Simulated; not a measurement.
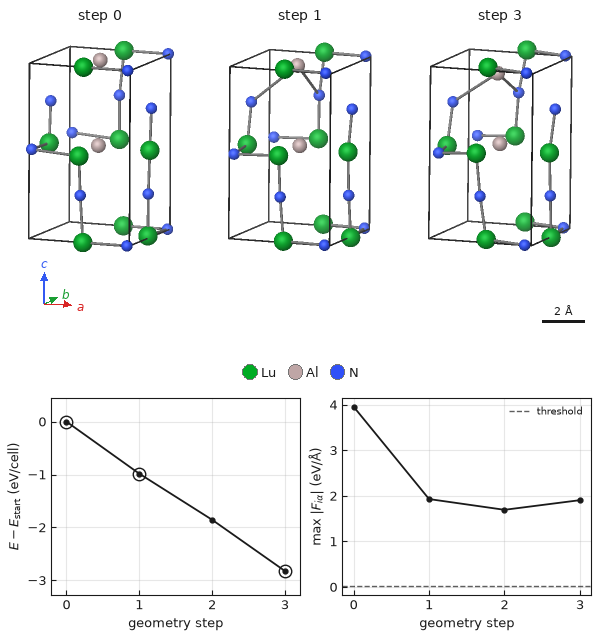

Frames of a relaxation of solid Lu2AlN3 (a generated structure, set up in P1) (coarse preliminary run), marked on the history of the run. A ball-and-stick model of the cell of the calculation, seen slightly off an axis.

Level of theory: DFT PBE, scalar-relativistic, plane waves, PAW.

The input:
```yaml
crystal:
  lattice:
    - [3.5920804053, -4.0883743234, 0.0217559735]
    - [3.5845326504, 4.0819397461, 0.0332734549]
    - [0.0646221657, 0.01153045, 8.4421909063]
  atoms:
    - { symbol: Lu, position: [-0.0200376294, 0.5068845673, 0.0084578487] }
    - { symbol: Lu, position: [0.0019146551, 0.4902587301, 0.4988910637] }
    - { symbol: Lu, position: [0.5380571932, -0.0010291394, -1.50124e-05] }
    - { symbol: Lu, position: [0.4945299502, 0.0002915207, 0.4910393931] }
    - { symbol: Al, position: [0.503804129, 0.4934002637, -0.0082509947] }
    - { symbol: Al, position: [0.4822883179, 0.5103511392, 0.5025533365] }
    - { symbol: "N", position: [-0.0089695612, 0.4831015328, 0.2505035461] }
    - { symbol: "N", position: [0.0041841337, 0.5188890453, 0.7361682895] }
    - { symbol: "N", position: [0.5058850575, 0.0084123567, 0.2665110769] }
    - { symbol: "N", position: [0.4975306203, -0.0119653373, 0.7445555597] }
    - { symbol: "N", position: [-0.026899709, 0.0060328496, -0.0012106183] }
    - { symbol: "N", position: [0.0277128426, -0.0046275287, 0.5107965111] }
basis:
  ecutwfc: 420
kpoints:
  mp_grid: { grid: [4, 4, 4] }
hamiltonian:
  xc: pbe
scf:
  occupations: { method: gaussian, width: 0.2 }
  lower_state_search: "off"
output:
  forces: true
  stress: true
  eigenvalues: true
relax:
  adjacent_minimum: "off"
  f_tol: 0.025
  max_steps: 60
  cell: { stress_tol: 0.25 }
```

Launched with:
```bash
dft run input.yaml --threads 1 --pin off --max-ram 2560MiB --backend cpu --events-out ev --progress --plain --runs-dir out
```

> Describe the path.

The run was cut off at its time limit before the relaxation converged, so the last structure is only a point on the way. Over 3 geometry steps the energy falls by 2.822 eV per cell of the calculation. Largest force component: 4 eV/Å at the start, 1.9 eV/Å at the end. The pressure goes from −0.39 to 1.14 GPa. The largest move relative to the cell is that of Al5, 0.54 Å along [−1 0 −2]. Largest moves by element: Al 0.54 Å, N 0.33 Å, Lu 0.29 Å. Cell: a 5.442 → 5.538 Å (+1.8 %), b 5.433 → 5.325 Å (−2.0 %), c 8.442 → 8.276 Å (−2.0 %), α 89.3° → 88.4°, β 89.5° → 89.2°, γ 97.4° → 98.0°. Volume −2.4 %. Near-neighbour distances that change, for instance: Al5–N10 3.386 → 2.802 Å, Al5–N8 3.500 → 2.935 Å, Lu4–N12 2.541 → 2.167 Å, Lu1–Al5 2.588 → 2.931 Å. Among the angles between lasting bonds that change: Lu2–N12–Lu4 99.7° → 114.4°, N10–Lu4–N12 87.4° → 101.7°, N9–Lu4–N10 177.6° → 167.1°. The space group stays P1 (No. 1). The run took 9.5 min on 1 thread of Arm Neoverse V1 (shared host), peak memory 0.78 GiB. From step 0 to 1: Al5 moves most (0.19 Å), volume −2.6 %, energy −0.983 eV per cell of the calculation. From step 1 to 3: Al5 moves most (0.39 Å), volume +0.2 %, energy −1.839 eV per cell of the calculation.

| step | E − E(0), meV/atom | largest force component, eV/Å | pressure, GPa | volume, Å³/atom |
| --- | --- | --- | --- | --- |
| 0 | 0.00 | 3.9566 | -0.39 | 20.624 |
| 1 | -81.93 | 1.9300 | 1.12 | 20.096 |
| 2 | -154.52 | 1.6941 | 1.10 | 20.100 |
| 3 | -235.20 | 1.9059 | 1.14 | 20.126 |
